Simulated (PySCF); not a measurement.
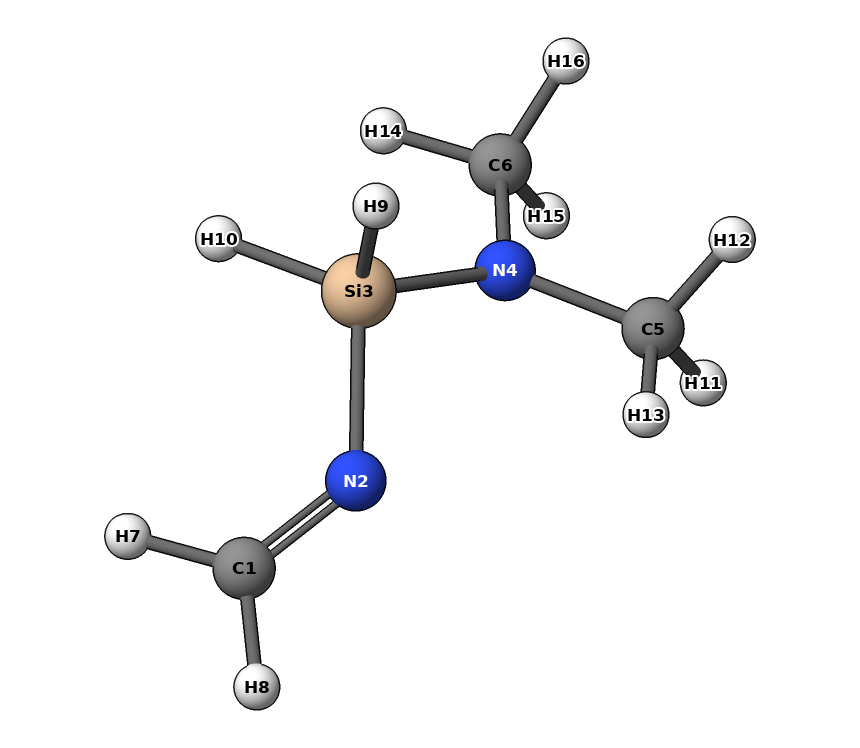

The questions are on isotropic NMR shieldings of the H atoms. Computed geometry: PBE0-D3(BJ)/def2-SVP optimisation. No frequency run is at hand to confirm it as a minimum. Level of theory: GIAO PBE0/pcSseg-1 NMR shielding, non-relativistic, IEF-PCM water (PySCF 2.14.0).

Give the isotropic NMR shieldings of the H atoms atom by atom.

```json
{"atom": "H7", "σ (ppm)": "22.62"}
{"atom": "H8", "σ (ppm)": "22.68"}
{"atom": "H9", "σ (ppm)": "26.21"}
{"atom": "H10", "σ (ppm)": "26.51"}
{"atom": "H11", "σ (ppm)": "28.93"}
{"atom": "H12", "σ (ppm)": "28.75"}
{"atom": "H13", "σ (ppm)": "27.79"}
{"atom": "H14", "σ (ppm)": "28.32"}
{"atom": "H15", "σ (ppm)": "28.75"}
{"atom": "H16", "σ (ppm)": "28.72"}
```

Cost: the PBE0/pcSseg-1 NMR shielding run behind this (16 atoms in its input) needed 40 s of wall time on one thread (processor not recorded).
